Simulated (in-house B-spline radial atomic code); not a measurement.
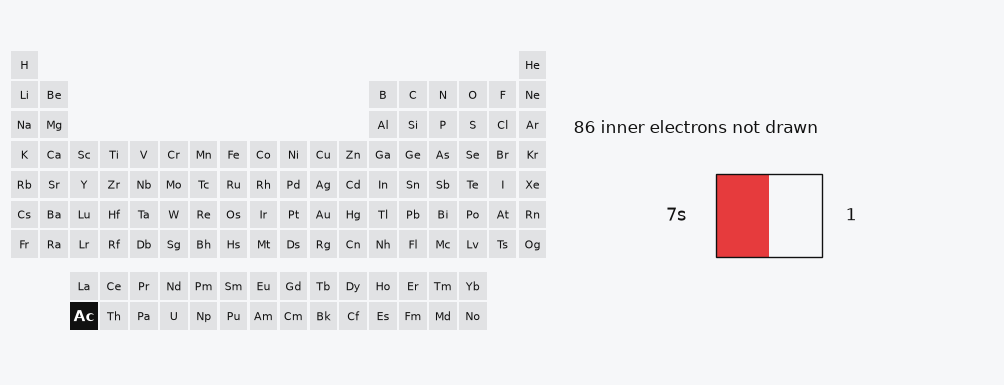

Fig. 1: Left, the place of actinium in the periodic table; right, the outer shells as the input fills them: a box for each of the 2l + 1 orbitals, shaded by the share of the shell that is filled, with the electron count at the right.

# Run report: Ac²⁺, RPA and GW calculation

System: Ac²⁺, configuration [Rn] 7s1.
Method: RPA, second-order and SOSEX correlation energies and G0W0 (contour deformation) on a scalar-relativistic (spin-free one-electron X2C) mean field, all electrons, B-spline basis (in-house B-spline radial atomic code).

Input file:
```
Z = 89
electrons = 87.0
configuration = [Rn] 7s1
hamiltonian = x2c
method = camb3lyp
lmax = 9
rms_radius = 5.669742287528599
spin_polarised = True
box_radius = 17.55
intervals = 68
ion_configuration = [Xe] 4f14 5d10 6s2 6p6
```

Hardware: 1 CPU thread, shared host.

The run was one of a batch that the task file lists, launched with:
```bash
python <driver script> task.json out
```

The program writes its results to a structured record and prints no log; tables and figures of this report are taken from that record.

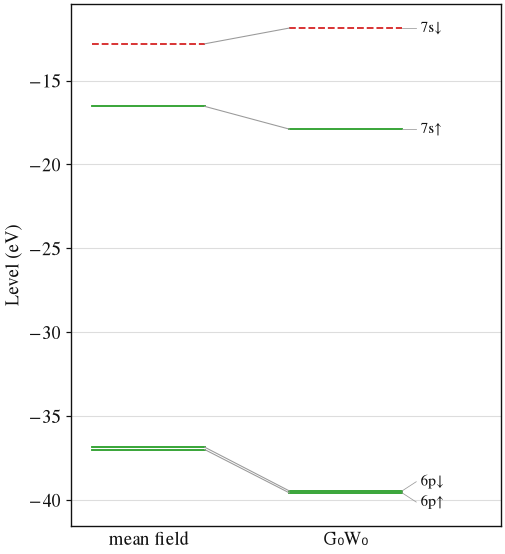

Fig. 2: Mean-field and G₀W₀ levels (solid occupied, dashed empty) for Ac²⁺ ([Rn] 7s). All-electron spherical atom, scalar X2C, CAM-B3LYP start, no spin-orbit coupling, Breit or QED terms; computed with a B-spline radial code. The quasi-particle equation is solved at full frequency; levels of low quasi-particle weight Z are left out. Σ columns are in eV, and Σc holds an estimate for the angular momenta beyond the basis. G₀W₀ moves the highest occupied level, 7s↑, from −16.54 to −17.90 eV (renormalisation factor Z = 0.96); the semi-empirical removal energy is 17.44 eV, so the error is +0.46 eV. The empty level 7s↓ goes from −12.81 to −11.87 eV.

| Level | Mean field (eV) | Σx − vxc (eV) | Σc (eV) | Z | G₀W₀ (eV) |
| --- | --- | --- | --- | --- | --- |
| 7s↓ | −12.81 | 2.63 | −1.69 | 0.91 | −11.87 |
| 7s↑ | −16.54 | −0.08 | −1.28 | 0.96 | −17.90 |
| 6p↓ | −36.85 | −2.00 | −0.60 | 0.90 | −39.46 |
| 6p↑ | −37.00 | −2.10 | −0.48 | 0.87 | −39.58 |

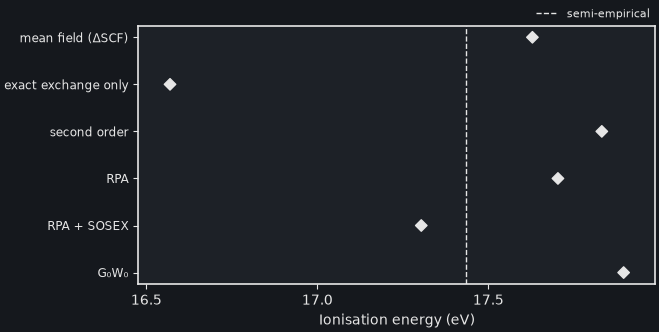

Fig. 3: The ionisation energy of Ac²⁺ ([Rn] 7s → [Xe] 4f¹⁴ 5d¹⁰ 6s² 6p⁶) across levels of theory. Differences of total energies, each species on its own start, beside the G₀W₀ level. The values run from 16.57 eV (exact exchange only) to 17.90 eV (G₀W₀). The semi-empirical value is 17.44 eV; nearest to it come RPA + SOSEX (−0.13) and mean field (ΔSCF) (+0.19), furthest exact exchange only (−0.87 eV).

| Method | Ionisation energy (eV) |
| --- | --- |
| mean field (ΔSCF) | 17.63 |
| exact exchange only | 16.57 |
| second order | 17.83 |
| RPA | 17.70 |
| RPA + SOSEX | 17.30 |
| G₀W₀ | 17.90 |

Summary:

- outcome: converged
- mean-field total energy: −25712.57779 hartree
- total energy with exact exchange alone: −25704.20003 hartree
- exact exchange energy: −449.42964 hartree
- RPA correlation, extrapolated in the angular momentum of the empty orbitals: −7.72079 hartree
- RPA correlation, as summed: −7.50458 hartree
- direct second-order term: −8.68549 hartree
- second-order exchange term: 2.14134 hartree
- SOSEX term: 2.03111 hartree
- wall time: 29 s

Notes:

Limits: spin-orbit coupling, Breit and QED terms are absent.
